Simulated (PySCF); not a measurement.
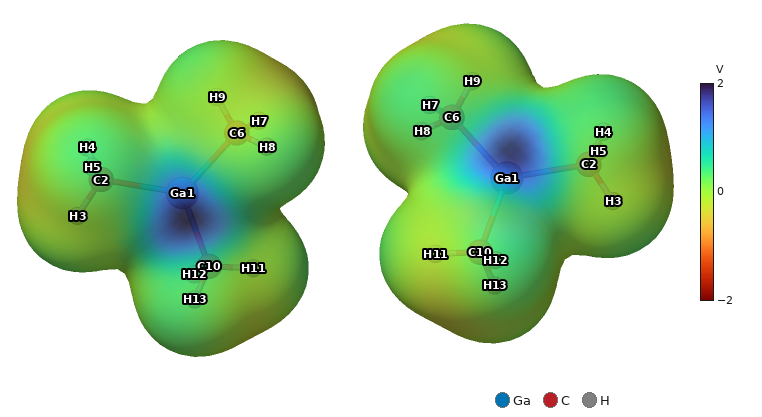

*GaMe3 (C3H9Ga). Electrostatic potential on the surface of electron density 0.001 a.u. (back view left, front view right).*

Method: ωB97X/def2-TZVP; geometry: GFN2-xTB; program: PySCF. No frequency check shows the geometry to be a minimum. GFN2-xTB bond lengths at metals and heavier atoms can be off by up to 0.1 Å and shapes distorted, which carries into these values.

Cartesian coordinates (Å):

```
Ga1     -0.0004    0.0000   -0.0021
C2       1.1310    1.7049    0.0015
H3       2.1993    1.4793   -0.0564
H4       0.9596    2.2859    0.9126
H5       0.8755    2.3506   -0.8437
C6      -2.0414    0.1267    0.0015
H7      -2.4588   -0.3123    0.9126
H8      -2.4728   -0.4174   -0.8437
H9      -2.3802    1.1646   -0.0564
C10      0.9116   -1.8316    0.0015
H11      0.1821   -2.6440   -0.0564
H12      1.5005   -1.9736    0.9126
H13      1.5986   -1.9332   -0.8437
```

Question: Where are the extremes of the potential on the surface?

Answer: Highest: 1.98 V, over Ga1, off the plane of its three bonds (1.9 Å). Further maxima include 0.38 V, 1.4 Å from H8, and at like points elsewhere. Lowest: −0.42 V, near H3 (1.88 Å), H5 (1.91 Å), H4 (1.96 Å) and C2 (2.02 Å), and at like points elsewhere. The surface is sampled at points, so like sites can differ by a few per cent and only the strongest of them is named.

The PySCF run behind this (13 atoms in its input) took 32 s (wall time) on one thread of Arm Neoverse V2. The host was shared, so the time is rough.
